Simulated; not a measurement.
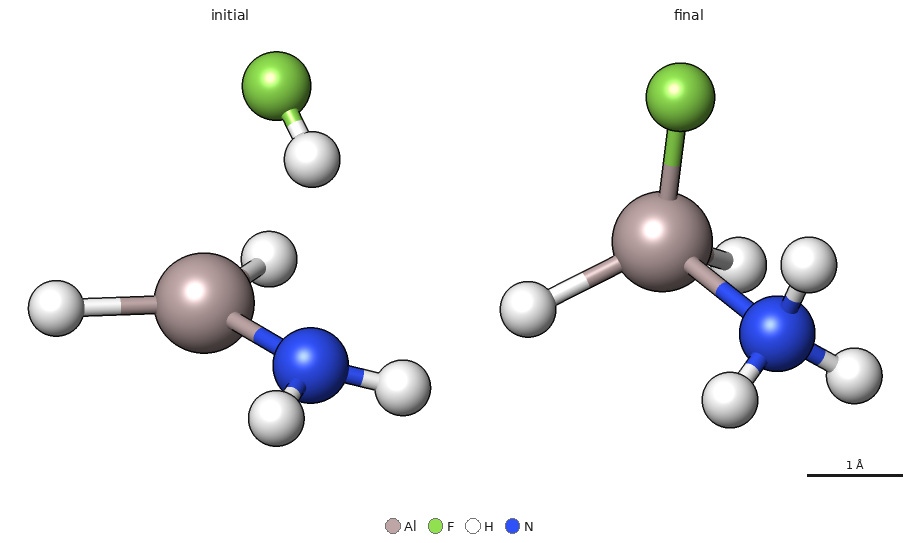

The structure of AlNH5F before (left) and after (right) a relaxation, at one scale.

Style: ball-and-stick. Shown from a free direction.

The run was meant to prepare an end point of a later path (reaction) calculation, from a guessed geometry; whether the relaxed structure still is that end point isn't judged here.

All numbers below come from an electronic-structure code, RKS PBE0-D4/6-31G*. (no spin polarisation; force threshold 0.03 eV/Å; at most 50 steps)

What changed between the two?

The atom that moves furthest after the best rigid fit is an H atom (1.20 Å). By element the largest moves are H 1.20 Å, F 0.93 Å, Al 0.67 Å, N 0.39 Å. Among the contacts that change: F–H 0.935 → 2.581 Å, H–N 2.248 → 1.019 Å, Al–F 2.879 → 1.681 Å, Al–N 1.877 → 2.070 Å. New bonds form, among them: Al–F (2.88 → 1.68 Å), H–N (2.25 → 1.02 Å). Bonds break, among them: F–H (0.93 → 2.58 Å). Bond angles that change, for instance: H–Al–N 117.3° → 101.4°, H–Al–N 115.8° → 101.5°, Al–N–H 121.5° → 113.1°. After 13 accepted moves (15 points after the start) the energy has fallen by 52.9 kcal/mol. The largest force component goes from 1.3 to 0.0025 eV/Å. The line search rejected the trial steps at points 6, 13 of the run, counted from 0. Cost: 14 s on 1 thread of AMD EPYC 9R45 96-Core Processor (Zen 5), with other jobs on the host, peak memory 0.15 GiB.

Limits of the set-up: the start holds two separate molecules, 2.2 Å apart at their closest, whose relative position is a soft coordinate.
